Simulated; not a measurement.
# C₂HF₃Hf (SMILES C#[C][Hf]([F])([F])[F]): what the fields show

Input file:

```
crystal:
  periodic: [false, false, false]
  atoms:
    - {symbol: C, position_ang: [1.672375, -0.869737, 0.825399]}
    - {symbol: C, position_ang: [0.644295, -0.437637, 0.317272]}
    - {symbol: F, position_ang: [-2.368277, -1.124779, -0.884416]}
    - {symbol: F, position_ang: [-0.740803, 1.173612, -2.227536]}
    - {symbol: F, position_ang: [-1.966772, 1.583440, 0.612101]}
    - {symbol: Hf, position_ang: [-1.180828, 0.329202, -0.581598]}
    - {symbol: H, position_ang: [2.576582, -1.249450, 1.271815]}
basis:
  gaussian: {orbitals: def2-TZVPD}
hamiltonian: {xc: pbe0}
output: {forces: true, orbitals: {seedname: orbitals}}
total_charge: 0
```

Launched as:

```sh
dft run input.yaml --threads 2 --pin off --max-ram 5220MiB --events-out events.jsonl --progress --plain --runs-dir runs
```

Geometry: PBE0-D4/def2-SVP; core potentials replace the inner electrons of Hf.

Method: isolated molecule in a Gaussian basis; Kohn-Sham density functional theory, functional PBE0.

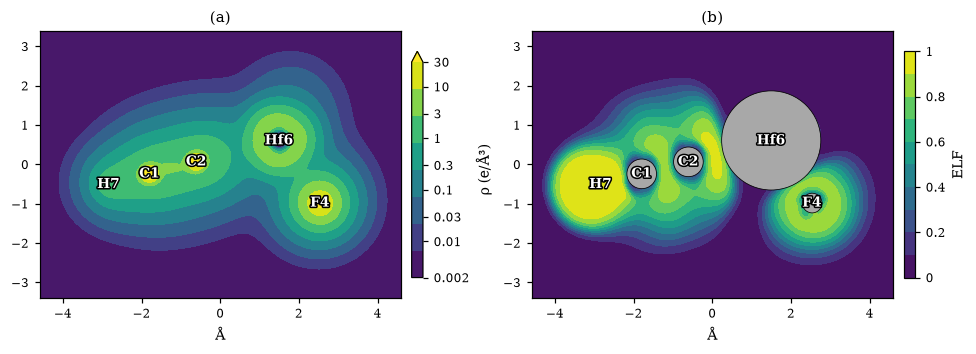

Figure 1. (a) electron density; (b) electron localisation function on the plane of atoms C2, Hf6 and F4. Grey discs cover the atomic cores in the ELF map.

Q: Read the bonding off the picture.

A:
- Atoms in the plane: C, F, Hf and H.
- C–C (1.23 Å): ρ is about 2.8 e/Å³ halfway; the ELF peaks at about 0.85 between the atoms: a short, multiple covalent bond.
- Hf–F (1.90 Å): the density is about 0.92 e/Å³ at the midpoint; the ELF peaks at about 0.85 in the valence shell of F, 0.5 Å from its nucleus, and drops to about 0.20 between the two atoms.
- C–Hf (2.17 Å): ρ is about 0.68 e/Å³ halfway; the ELF peaks at about 0.95 in the valence shell of C, 0.7 Å from its nucleus, and is about 0.35 at the midpoint.
- C–H (1.08 Å): ρ at the midpoint is about 2.1 e/Å³; the ELF climbs to about 1 towards the hydrogen, as it does in any bond to H; a covalent bond by its length.

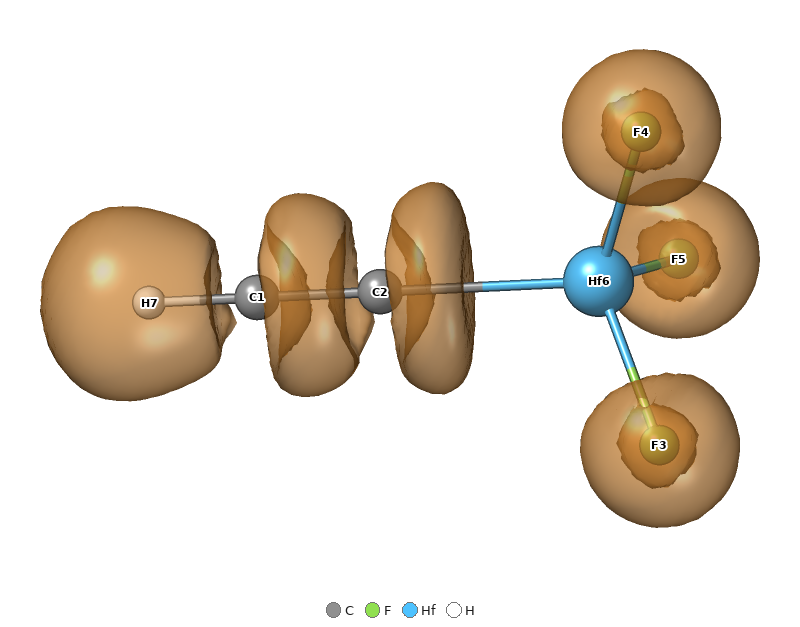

Figure 2. Isosurface of the ELF at 0.75 (orange), seen at a tilt. Core shells and regions of very low density are left out.

Q: Where are the electrons localised?

A: At this value the surface marks out one region between bonded C–C atoms (shared pairs), one region around a hydrogen nucleus, one lobe of the valence shell of C pointing towards Hf and three regions wrapped around F (the valence shell of each).

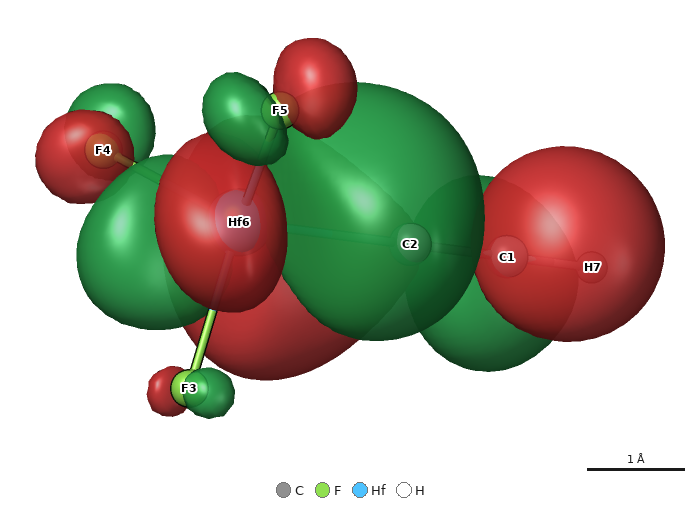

Figure 3. The LUMO at ±0.08 Å⁻³ᐟ² (green and red are the two phases), seen at an oblique angle.

Q: Describe this orbital and give its energy.

A: It lies mainly on Hf6 (about 50 %), C1 (about 20 %) and C2 (about 15 %). It is one of a degenerate set, so its orientation is arbitrary. Its energy is −1.80 eV.

The run behind this (7 atoms in its input) took 11 s (wall time) on 2 threads of Arm Neoverse V2. The host was shared, and the program was a development build.
